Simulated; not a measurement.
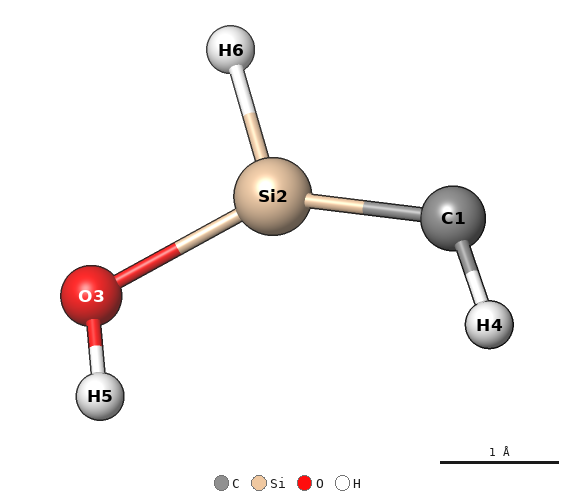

The view is orthographic, and the bar gives the scale. State: charge −1, singlet. The computed structure is the end point of a PBE-D4/def2-SVPD optimisation. No frequency run is at hand to confirm it as a minimum.

Write Cartesian coordinates in Å in the frame of the picture: x to the right, y up, z towards the viewer, origin at the mean of the atomic positions.

```xyz
6
CH3OSi
C    1.53   0.24   0.49
Si   0.00   0.43  -0.21
O   -1.55  -0.42  -0.41
H    1.84  -0.66   1.06
H   -1.47  -1.27   0.05
H   -0.36   1.68  -0.98
```

Time and hardware: the run behind this (6 atoms in its input) took 14 s (wall time) on 2 threads of Arm Neoverse V2. The host was shared, so the time is rough. The program was a development build.
